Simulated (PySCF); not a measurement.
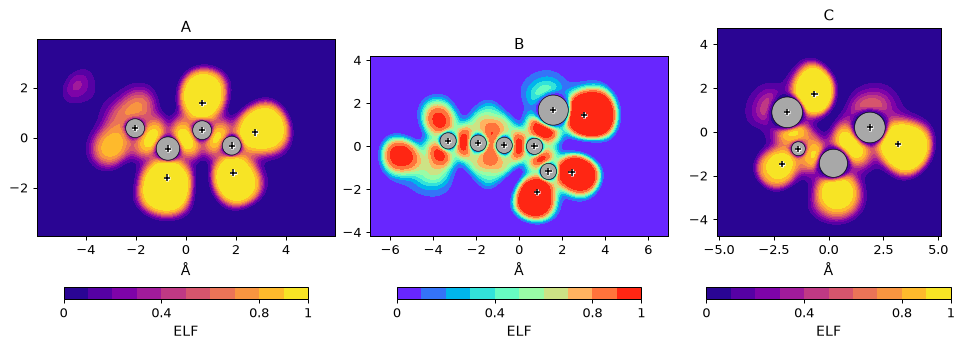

The ELF of 3 systems, each on a plane through atoms (crosses mark nuclei in the plane; grey discs cover the cores).

Level of theory: CAM-B3LYP/def2-SVPD, SCF density, gas phase in PySCF.

System 1: C$_{3}$H$_{9}$BSi (SMILES C=CBC[SiH3]), the plane of atoms C2, C1 and H6. Geometry: GFN2-xTB.

```xyz
14

C    -2.6110    0.1128    0.8356
C    -1.4159   -0.1681    0.3187
B    -0.4998    0.8706   -0.3791
C     0.7871    0.3994   -1.1086
Si    2.2211    0.3438    0.1582
H    -3.0144    1.1131    0.8000
H    -3.2421   -0.6294    1.3033
H    -1.0829   -1.2010    0.3831
H    -0.7682    2.0117   -0.3218
H     1.1040    1.0662   -1.9105
H     0.7055   -0.6053   -1.5252
H     3.4286   -0.1004   -0.5483
H     1.9247   -0.6022    1.2375
H     2.4628    1.6682    0.7350
```

System 2: H$_{13}$NSi$_{6}$ (SMILES [SiH3]N[SiH]1[SiH2][SiH2][SiH2][SiH2]1), the plane of atoms Si1, N2 and H11. Geometry: PBE0-D3(BJ)/def2-SVP.

```json
{"atom": "Si", "x (Å)": "2.3162", "y (Å)": "0.4377", "z (Å)": "1.1062"}
{"atom": "N", "x (Å)": "2.0826", "y (Å)": "0.0075", "z (Å)": "-0.5625"}
{"atom": "Si", "x (Å)": "0.6597", "y (Å)": "0.2120", "z (Å)": "-1.5661"}
{"atom": "Si", "x (Å)": "-0.7971", "y (Å)": "1.8250", "z (Å)": "-0.6586"}
{"atom": "Si", "x (Å)": "-1.9197", "y (Å)": "0.7181", "z (Å)": "1.0996"}
{"atom": "Si", "x (Å)": "-1.3599", "y (Å)": "-1.5626", "z (Å)": "0.8339"}
{"atom": "Si", "x (Å)": "-0.6831", "y (Å)": "-1.7208", "z (Å)": "-1.4141"}
{"atom": "H", "x (Å)": "1.1363", "y (Å)": "1.2645", "z (Å)": "1.5035"}
{"atom": "H", "x (Å)": "2.3906", "y (Å)": "-0.7531", "z (Å)": "2.0099"}
{"atom": "H", "x (Å)": "3.5677", "y (Å)": "1.2318", "z (Å)": "1.3083"}
{"atom": "H", "x (Å)": "2.8078", "y (Å)": "-0.5762", "z (Å)": "-0.9742"}
{"atom": "H", "x (Å)": "1.0759", "y (Å)": "0.5367", "z (Å)": "-2.9673"}
{"atom": "H", "x (Å)": "-1.7889", "y (Å)": "2.1297", "z (Å)": "-1.7410"}
{"atom": "H", "x (Å)": "-0.1318", "y (Å)": "3.0969", "z (Å)": "-0.2377"}
{"atom": "H", "x (Å)": "-3.3999", "y (Å)": "0.8975", "z (Å)": "0.9621"}
{"atom": "H", "x (Å)": "-1.4974", "y (Å)": "1.2385", "z (Å)": "2.4373"}
{"atom": "H", "x (Å)": "-0.1867", "y (Å)": "-1.8807", "z (Å)": "1.7103"}
{"atom": "H", "x (Å)": "-2.4916", "y (Å)": "-2.4700", "z (Å)": "1.2000"}
{"atom": "H", "x (Å)": "0.0509", "y (Å)": "-2.9921", "z (Å)": "-1.7103"}
{"atom": "H", "x (Å)": "-1.8919", "y (Å)": "-1.6350", "z (Å)": "-2.2968"}
```

System 3: C$_{6}$H$_{8}$Si (SMILES C=CC#CC(=C)[SiH3]), the plane of atoms C6, C5 and Si7. Geometry: GFN2-xTB.

```yaml
atoms:
  - { symbol: C, position_ang: [3.5250, 0.3234, -0.1529] }
  - { symbol: C, position_ang: [2.5333, -0.1829, -0.8799] }
  - { symbol: C, position_ang: [1.1721, -0.0033, -0.5755] }
  - { symbol: C, position_ang: [0.0010, 0.1638, -0.3225] }
  - { symbol: C, position_ang: [-1.3718, 0.2897, -0.0406] }
  - { symbol: C, position_ang: [-1.8727, 1.4316, 0.4379] }
  - { symbol: Si, position_ang: [-2.4199, -1.2510, -0.3913] }
  - { symbol: H, position_ang: [3.3332, 0.9135, 0.7277] }
  - { symbol: H, position_ang: [4.5561, 0.1582, -0.4137] }
  - { symbol: H, position_ang: [2.7367, -0.7795, -1.7622] }
  - { symbol: H, position_ang: [-1.2553, 2.2982, 0.6214] }
  - { symbol: H, position_ang: [-2.9226, 1.5341, 0.6559] }
  - { symbol: H, position_ang: [-3.8071, -0.9502, -0.0353] }
  - { symbol: H, position_ang: [-2.3082, -1.5795, -1.8144] }
  - { symbol: H, position_ang: [-1.9042, -2.3580, 0.4178] }
```

### Match each panel to its system.

Panel A is system 1, C$_{3}$H$_{9}$BSi: the plane holds C, B and H. C–C (1.33 Å): the ELF peaks at about 0.95 between the atoms; a short, multiple covalent bond. Panel B is system 3, C$_{6}$H$_{8}$Si: the plane holds C, Si and H. C–C (1.21 Å): the ELF peaks at about 0.85 between the atoms (a short, multiple covalent bond). Panel C is system 2, H$_{13}$NSi$_{6}$: the plane holds Si, N and H. Si–N (1.74 Å): the ELF peaks at about 0.90 between the atoms; a shared but strongly polarised pair.

Run times: 3 timed runs behind this (TDDFT CAM-B3LYP/def2-SVPD; inputs of 14 to 20 atoms) took 47 s to 15 min of wall time each, on one thread of Arm Neoverse N1. The hosts were shared with other jobs.
